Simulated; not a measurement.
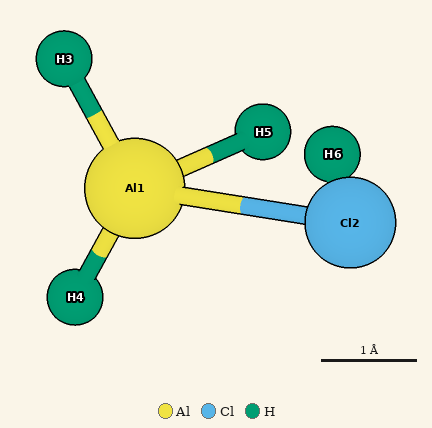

The structure as given in the input (ball-and-stick view, seen at a tilt; atoms are numbered from 1 in the order of the input). Sticks mark near contacts. Bond lengths as drawn: Al–Cl 2.58 Å and Al–H 1.56 to 1.86 Å.

## Run report: AlH4Cl, geometry relaxation

System: AlH4Cl.
Method: RKS B3LYP/def2-SVP.

The input holds or restrains some coordinates. It belongs to a series of runs on one base structure; here: pulled along the bonds that form and break, towards end A. Figures and captions count atoms from 1; the log counts them from 0 in places.

### Input file
```yaml
crystal:
  periodic: [false, false, false]
  atoms:
    - { symbol: Al, position_ang: [0.0, 0.0, 0.0] }
    - { symbol: Cl, position_ang: [0.0, 0.0, 2.58] }
    - { symbol: H, position_ang: [1.351, 0.0, -0.78] }
    - { symbol: H, position_ang: [-1.351, 0.0, -0.78] }
    - { symbol: H, position_ang: [0.0777, -1.7634, 0.5865] }
    - { symbol: H, position_ang: [0.0662, -1.5022, 1.5585] }
basis:
  gaussian: { orbitals: def2-SVP }
hamiltonian:
  xc: b3lyp
relax:
  f_tol: 0.15
  max_steps: 25
  restrain:
    - { distance: [0, 4], at: 2.76, k: 30.0 }
    - { distance: [5, 1], at: 2.57, k: 30.0 }
    - { distance: [0, 1], at: 2.23, k: 30.0 }
    - { distance: [5, 4], at: 0.66, k: 30.0 }
```

Run on 1 thread of Arm Neoverse V1, 24 GiB of memory available, shared host.

Run as:
```bash
dft run input.yaml --threads 1 --pin off --max-ram 2048MiB --backend cpu --events-out ev --progress --plain --runs-dir out
```

### What the program printed
```
The last accepted step is kept in [file] (removed where the run ends without a failure and the disk answers)
Engine: dft, aarch64-unknown-linux-gnu
Functional definition: B3LYP
  parameter a0 = 0.2
  parameter ax = 0.72
  parameter ac = 0.81
  exchange = (1 - a0 - ax)*slater_x + ax*b88_x + a0*exact_x
  correlation = (1 - ac)*vwn_rpa_c + ac*lyp_c
565 factors; integrals over basis functions are off by at most 4.3e-4 eV
mean field evaluation 1: about -19178.2205 eV, gradient 1.5e1 eV
mean field evaluation 2: about -19178.3505 eV, gradient 1.5e1 eV
mean field evaluation 4: about -19178.9635 eV, gradient 3.9e-1 eV
mean field evaluation 8: about -19178.9636 eV, gradient 1.5e-2 eV
mean field -19178.96360824 eV, -704.8139126345 hartree, gradient 1.6e-5 eV, S^2 0.000000; 0 other end points of the search recorded, 0 dependent functions left out
the calculation of the forces begins
reference -19178.96384246 eV, -704.8139212419 hartree; 17, 17 occupied and 39, 39 virtual orbitals, 565 factors
relax step   1: F+E_penalty+E_count = -19178.96360824 eV  Δ(F+E_penalty+E_count) = +0.000e0 eV  max|allowed force component| = 2.444e0 eV/Å  E_restraint = 24.27569937 eV  max|allowed force component, restraints' pulls added| = 2.516e1 eV/Å  Δτ_max = 0.0000 Å  (22 SCF iters, accepted)
  distance Al 0 - H 4 = 1.8600 Å
  distance H 5 - Cl 1 = 1.8178 Å
  distance Al 0 - Cl 1 = 2.5800 Å
  distance H 5 - H 4 = 1.0065 Å
these checks for a lower state are left out or cut short: starts, cluster_reference, orbital_swaps, neighbouring_geometries, increment
565 factors; integrals over basis functions are off by at most 4.8e-4 eV
mean field evaluation 16: about -19179.4885 eV, gradient 6.8e-1 eV
mean field -19179.49118686 eV, -704.8333007911 hartree, gradient 1.1e-5 eV, S^2 0.000000; 0 other end points of the search recorded, 0 dependent functions left out
the calculation of the forces begins
reference -19179.49141979 eV, -704.8333093509 hartree; 17, 17 occupied and 39, 39 virtual orbitals, 565 factors
relax step   2: F+E_penalty+E_count = -19179.49118686 eV  Δ(F+E_penalty+E_count) = -5.276e-1 eV  max|allowed force component| = 1.920e0 eV/Å  E_restraint = 9.85669430 eV  max|allowed force component, restraints' pulls added| = 1.539e1 eV/Å  Δτ_max = 0.1949 Å  (27 SCF iters, accepted)
  distance Al 0 - H 4 = 2.1830 Å
  distance H 5 - Cl 1 = 2.0922 Å
  distance Al 0 - Cl 1 = 2.5089 Å
  distance H 5 - H 4 = 0.7944 Å
these checks for a lower state are left out or cut short: starts, cluster_reference, orbital_swaps, neighbouring_geometries, increment
565 factors; integrals over basis functions are off by at most 6.9e-4 eV
mean field -19179.70038513 eV, -704.8409886856 hartree, gradient 8.2e-6 eV, S^2 0.000000; 0 other end points of the search recorded, 0 dependent functions left out
the calculation of the forces begins
reference -19179.70061467 eV, -704.8409971212 hartree; 17, 17 occupied and 39, 39 virtual orbitals, 565 factors
relax step   3: F+E_penalty+E_count = -19179.70038513 eV  Δ(F+E_penalty+E_count) = -2.092e-1 eV  max|allowed force component| = 3.090e0 eV/Å  E_restraint = 1.69044264 eV  max|allowed force component, restraints' pulls added| = 8.678e0 eV/Å  Δτ_max = 0.1946 Å  (25 SCF iters, accepted)
  distance Al 0 - H 4 = 2.5053 Å
  distance H 5 - Cl 1 = 2.3946 Å
  distance Al 0 - Cl 1 = 2.3573 Å
  distance H 5 - H 4 = 0.6893 Å
these checks for a lower state are left out or cut short: starts, cluster_reference, orbital_swaps, neighbouring_geometries, increment
565 factors; integrals over basis functions are off by at most 8.6e-4 eV
mean field evaluation 32: about -19180.1298 eV, gradient 9.5e-2 eV
mean field -19180.12990158 eV, -704.8567731240 hartree, gradient 1.4e-5 eV, S^2 0.000000; 0 other end points of the search recorded, 0 dependent functions left out
the calculation of the forces begins
reference -19180.13012808 eV, -704.8567814478 hartree; 17, 17 occupied and 39, 39 virtual orbitals, 565 factors
relax step   4: F+E_penalty+E_count = -19180.12990158 eV  Δ(F+E_penalty+E_count) = -4.295e-1 eV  max|allowed force component| = 2.805e0 eV/Å  E_restraint = 0.04747043 eV  max|allowed force component, restraints' pulls added| = 2.765e0 eV/Å  Δτ_max = 0.1943 Å  (23 SCF iters, accepted)
  distance Al 0 - H 4 = 2.7129 Å
  distance H 5 - Cl 1 = 2.5613 Å
  distance Al 0 - Cl 1 = 2.2236 Å
  distance H 5 - H 4 = 0.6887 Å
these checks for a lower state are left out or cut short: starts, cluster_reference, orbital_swaps, neighbouring_geometries, increment
565 factors; integrals over basis functions are off by at most 8.3e-4 eV
mean field -19180.36418152 eV, -704.8653827530 hartree, gradient 7.4e-6 eV, S^2 0.000000; 0 other end points of the search recorded, 0 dependent functions left out
the calculation of the forces begins
reference -19180.36440897 eV, -704.8653911118 hartree; 17, 17 occupied and 39, 39 virtual orbitals, 565 factors
relax step   5: F+E_penalty+E_count = -19180.36418152 eV  Δ(F+E_penalty+E_count) = -2.343e-1 eV  max|allowed force component| = 1.609e0 eV/Å  E_restraint = 0.05543449 eV  max|allowed force component, restraints' pulls added| = 1.310e0 eV/Å  Δτ_max = 0.1542 Å  (24 SCF iters, accepted)
  distance Al 0 - H 4 = 2.7324 Å
  distance H 5 - Cl 1 = 2.5732 Å
  distance Al 0 - Cl 1 = 2.2090 Å
  distance H 5 - H 4 = 0.7098 Å
these checks for a lower state are left out or cut short: starts, cluster_reference, orbital_swaps, neighbouring_geometries, increment
565 factors; integrals over basis functions are off by at most 8.2e-4 eV
mean field -19180.39260989 eV, -704.8664274762 hartree, gradient 1.4e-5 eV, S^2 0.000000; 0 other end points of the search recorded, 0 dependent functions left out
the calculation of the forces begins
reference -19180.39283765 eV, -704.8664358463 hartree; 17, 17 occupied and 39, 39 virtual orbitals, 565 factors
relax step   6: F+E_penalty+E_count = -19180.39260989 eV  Δ(F+E_penalty+E_count) = -2.843e-2 eV  max|allowed force component| = 1.248e0 eV/Å  E_restraint = 0.07215968 eV  max|allowed force component, restraints' pulls added| = 3.346e-1 eV/Å  Δτ_max = 0.0454 Å  (23 SCF iters, accepted)
  distance Al 0 - H 4 = 2.7580 Å
  distance H 5 - Cl 1 = 2.5781 Å
  distance Al 0 - Cl 1 = 2.1999 Å
  distance H 5 - H 4 = 0.7219 Å
these checks for a lower state are left out or cut short: starts, cluster_reference, orbital_swaps, neighbouring_geometries, increment
565 factors; integrals over basis functions are off by at most 8.4e-4 eV
mean field -19180.41381703 eV, -704.8672068244 hartree, gradient 4.4e-6 eV, S^2 0.000000; 0 other end points of the search recorded, 0 dependent functions left out
the calculation of the forces begins
reference -19180.41404545 eV, -704.8672152186 hartree; 17, 17 occupied and 39, 39 virtual orbitals, 565 factors
relax step   7: F+E_penalty+E_count = -19180.41381703 eV  Δ(F+E_penalty+E_count) = -2.121e-2 eV  max|allowed force component| = 1.250e0 eV/Å  E_restraint = 0.07454342 eV  max|allowed force component, restraints' pulls added| = 4.635e-2 eV/Å  Δτ_max = 0.0765 Å  (23 SCF iters, accepted)
  distance Al 0 - H 4 = 2.7558 Å
  distance H 5 - Cl 1 = 2.5799 Å
  distance Al 0 - Cl 1 = 2.1968 Å
  distance H 5 - H 4 = 0.7212 Å
565 factors; integrals over basis functions are off by at most 8.4e-4 eV
mean field evaluation 64: about -19180.4142 eV, gradient 2.1e-1 eV
```

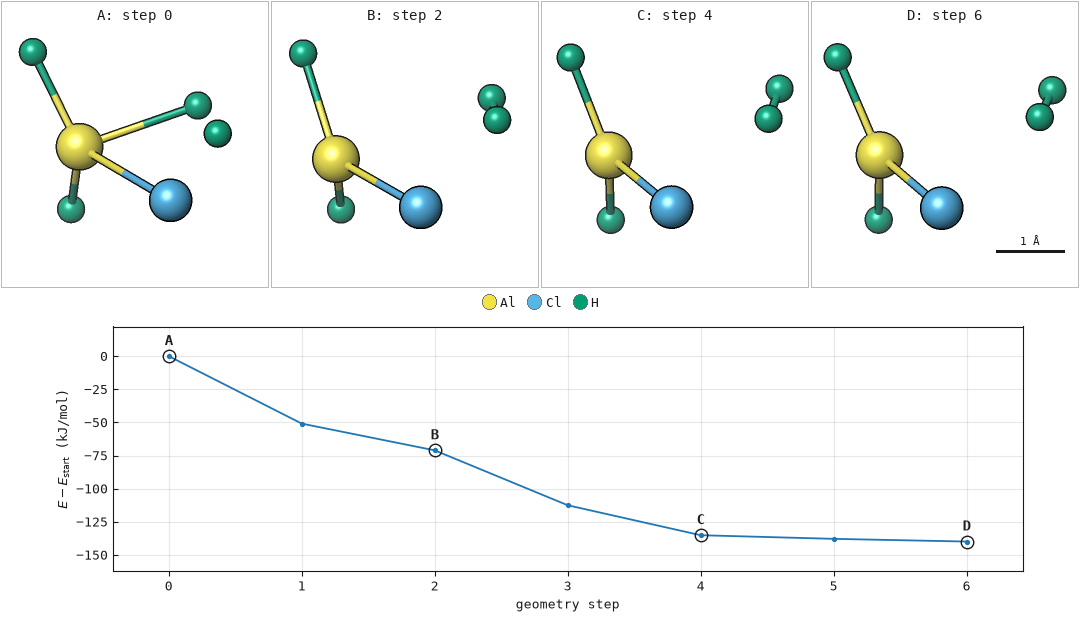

Frames of the restrained relaxation (ball-and-stick view, seen at a tilt) above the curves, on which the letters mark them (the first geometry is step 0 here and step 1 in the log).

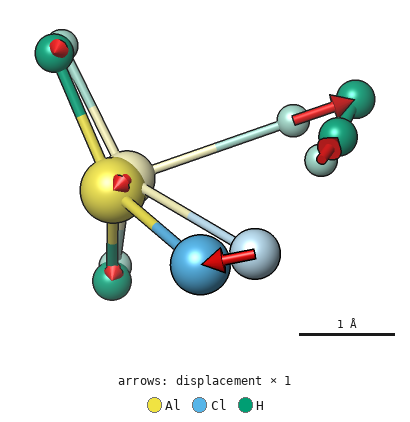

Start (faint) and end (solid) with the displacements as red arrows, at true length (ball-and-stick view, seen at a tilt). The two geometries are laid on each other by the best rigid fit. After 6 geometry steps the energy has fallen by 139.9 kJ/mol. Largest force component: 2.4 eV/Å at the start, 1.3 eV/Å at the end. The largest move after the best rigid fit is that of H5, 0.70 Å. Largest moves by element: H 0.70 Å, Cl 0.59 Å, Al 0.24 Å. Distances before and after: Al1–H5 1.860 → 2.756 Å, Al1–Cl2 2.580 → 2.197 Å, H5–H6 1.007 → 0.721 Å, Al1–H4 1.560 → 1.576 Å. New bonds form: H5–H6 (1.01 → 0.72 Å). Among the angles that change: H3–Al1–H4 120.0° → 126.0°, Cl2–Al1–H3 120.0° → 117.2°. (Atoms are counted from 1 in the order of the input.)

```
mean field -19180.41381703 eV, -704.8672068244 hartree, gradient 4.4e-6 eV, S^2 0.000000; 1 other end points of the search recorded, 0 dependent functions left out
the calculation of the forces begins
reference -19180.41404545 eV, -704.8672152186 hartree; 17, 17 occupied and 39, 39 virtual orbitals, 565 factors
Total energy: -19180.41404545 eV, -704.8672152186 hartree
Atom 0 at    -0.005019     0.232920     0.083922 Å, force    -0.042492    -0.018983     0.975948 eV/Å
Atom 1 at    -0.014296     0.486857     2.265963 Å, force    -0.000723     0.126882    -0.877647 eV/Å
Atom 2 at     1.396512     0.183851    -0.626785 Å, force     0.012778     0.026681    -0.008158 eV/Å
Atom 3 at    -1.408102     0.153235    -0.628752 Å, force     0.030378     0.017784     0.009742 eV/Å
Atom 4 at     0.104955    -2.427785     0.793064 Å, force     0.074483    -1.222601    -1.250150 eV/Å
Atom 5 at     0.069849    -1.894678     1.277589 Å, force    -0.074424     1.070237     1.150265 eV/Å
Dipole moment:     0.005382    -0.096758    -0.314056 e Å
```

### Trajectory as extended XYZ (Å, eV, eV/Å), 7 frames, from step=1 to step=7
```
6
Properties=species:S:1:pos:R:3:forces:R:3 step=1 energy=-19178.96361
Al    0.0000    0.0000    0.0000    0.0620  -1.1119   1.6337
Cl    0.0000    0.0000    2.5800   -0.0084   0.4868  -1.2985
H     1.3510    0.0000   -0.7800    0.3572   0.3661   0.2266
H    -1.3510    0.0000   -0.7800   -0.3604   0.3013   0.2523
H     0.0777   -1.7634    0.5865   -0.0287  -0.1315   1.6296
H     0.0662   -1.5022    1.5585   -0.0217   0.0892  -2.4437
6
Properties=species:S:1:pos:R:3:forces:R:3 step=2 energy=-19179.49119
Al   -0.0055    0.1552    0.0475    0.1268  -1.0473   1.8850
Cl   -0.0055    0.1274    2.5562   -0.0321   0.9473  -1.9202
H     1.3509    0.0060   -0.7744   -0.0127   0.3400   0.4351
H    -1.3524    0.0052   -0.7748   -0.0797   0.2954   0.4000
H     0.0847   -1.9298    0.6876    0.0025  -0.3033   0.0511
H     0.0716   -1.6296    1.4230   -0.0047  -0.2321  -0.8510
6
Properties=species:S:1:pos:R:3:forces:R:3 step=3 energy=-19179.70039
Al   -0.0103    0.3255    0.1278    0.1303  -1.4642   0.9556
Cl   -0.0125    0.2963    2.4848   -0.0203   0.7207  -2.0439
H     1.3405    0.0138   -0.7573   -0.3664   0.5816   0.7416
H    -1.3450    0.0123   -0.7593    0.2535   0.5392   0.6909
H     0.0921   -2.1057    0.7238    0.0676  -1.6424  -3.0895
H     0.0791   -1.8078    1.3452   -0.0647   1.2651   2.7453
6
Properties=species:S:1:pos:R:3:forces:R:3 step=4 energy=-19180.12990
Al   -0.0064    0.3527    0.1229   -0.0875  -0.8500   1.2987
Cl   -0.0164    0.4312    2.3451   -0.0013   0.4455  -1.2368
H     1.2895    0.0784   -0.6772    0.6203   0.3167   0.0238
H    -1.3044    0.0723   -0.6850   -0.5327   0.3146   0.0739
H     0.0988   -2.2868    0.7403    0.0765  -1.8562  -2.8049
H     0.0828   -1.9134    1.3188   -0.0753   1.6294   2.6453
6
Properties=species:S:1:pos:R:3:forces:R:3 step=5 energy=-19180.36418
Al   -0.0120    0.2376    0.0669    0.0331  -0.0854   1.4547
Cl    0.0008    0.4879    2.2616   -0.0485   0.1562  -0.9672
H     1.3931    0.1518   -0.5898    0.2143   0.0538  -0.2185
H    -1.4110    0.1328   -0.6055   -0.1973   0.0436  -0.1681
H     0.1369   -2.3964    0.7780    0.2828  -1.5993  -1.6089
H     0.0362   -1.8794    1.2538   -0.2844   1.4311   1.5079
6
Properties=species:S:1:pos:R:3:forces:R:3 step=6 energy=-19180.39261
Al   -0.0122    0.2218    0.0616    0.0689   0.0392   1.2476
Cl    0.0049    0.4984    2.2439   -0.0575   0.1159  -0.8525
H     1.4183    0.1697   -0.5804   -0.0244   0.0093  -0.1793
H    -1.4365    0.1485   -0.5928    0.0153   0.0023  -0.1341
H     0.1588   -2.4303    0.7988    0.2968  -1.2455  -1.1452
H     0.0106   -1.8737    1.2340   -0.2990   1.0789   1.0635
6
Properties=species:S:1:pos:R:3:forces:R:3 step=7 energy=-19180.41382
Al   -0.0050    0.2329    0.0839   -0.0425  -0.0190   0.9759
Cl   -0.0143    0.4869    2.2660   -0.0007   0.1269  -0.8776
H     1.3965    0.1839   -0.6268    0.0128   0.0267  -0.0082
H    -1.4081    0.1532   -0.6288    0.0304   0.0178   0.0097
H     0.1050   -2.4278    0.7931    0.0745  -1.2226  -1.2502
H     0.0698   -1.8947    1.2776   -0.0744   1.0702   1.1503
```

### Key numbers

```tsv
quantity	value
outcome	converged under the restraints of the input
total energy	−19180.4140 eV
mean-field energy	−19180.4140 eV
largest force (length of the vector) at the end, held atoms and coordinates included	1.750 eV/Å
wall time	11 s
peak memory	0.11 GiB
```
